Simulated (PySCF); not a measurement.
**GaP (triplet): density, localisation and related maps**

```tsv
atom	x (Å)	y (Å)	z (Å)
Ga	0.0000	0.0000	-0.7633
P	0.0000	0.0000	1.6987
```

Theory: PBE0/def2-TZVPP, non-relativistic Hamiltonian with scalar-relativistic core potentials where named, at a bond length of 2.462 Å in PySCF 2.14.0.

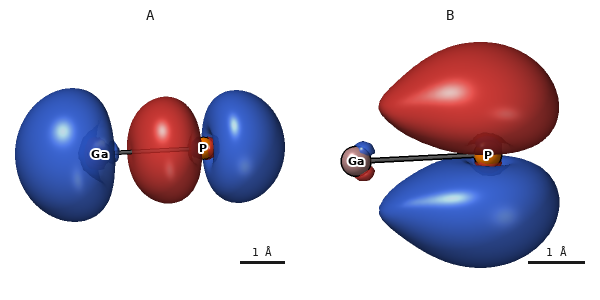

Figure 1. Two frontier α-spin orbitals, each drawn at the value that holds 80 % of its norm (blue and red are the two phases), in no order; of a degenerate pair one member is drawn.

**Name the orbitals and rank them from lowest to highest energy.**

Orbital B: π, occupied in this spin, −7.12 eV; mainly on P (90 %).
Orbital A: σ, occupied in this spin, −5.88 eV; shared between the atoms (Ga 50 %, P 50 %).

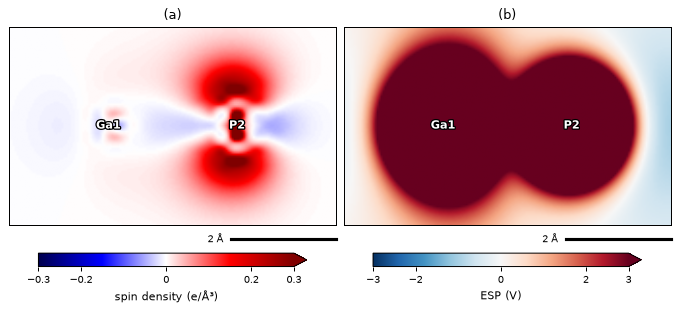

Figure 2. (a) spin density (α minus β); (b) molecular electrostatic potential on a plane that holds the molecular axis.

**Interpret the plot.**

The plane passes through Ga and P nuclei. The unpaired spin (2 electrons) lies mostly on P2 (about 1.8) and Ga1 (about 0.2), in electrons by Hirshfeld's partition. Outside the dense part of the molecule the potential is most negative (−1.0 V) near P2.

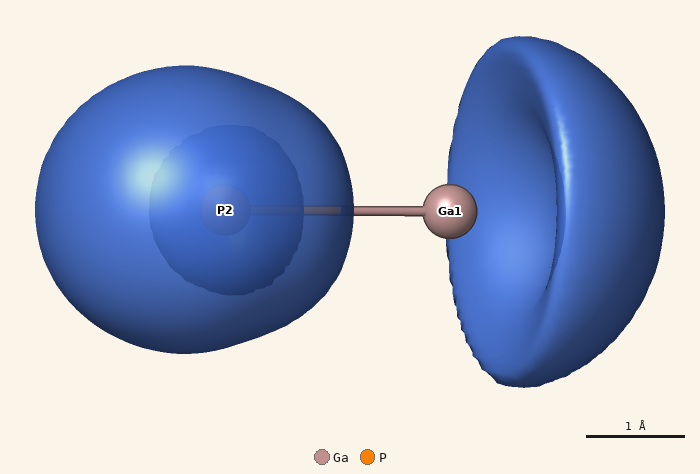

Figure 3. Isosurface of the ELF at 0.75 (blue), seen from one side. Core shells and regions of very low density are left out.

**Describe the localisation domains.**

At this value the surface marks out one region on P in which the atom's valence shell and bonds are merged and one lobe on Ga, pointing away from the bonds (non-bonding electrons).


Ga–P (2.46 Å): the ELF peaks at about 0.90 in the valence shell of P, 1.0 Å from its nucleus, and is about 0.80 at the midpoint.
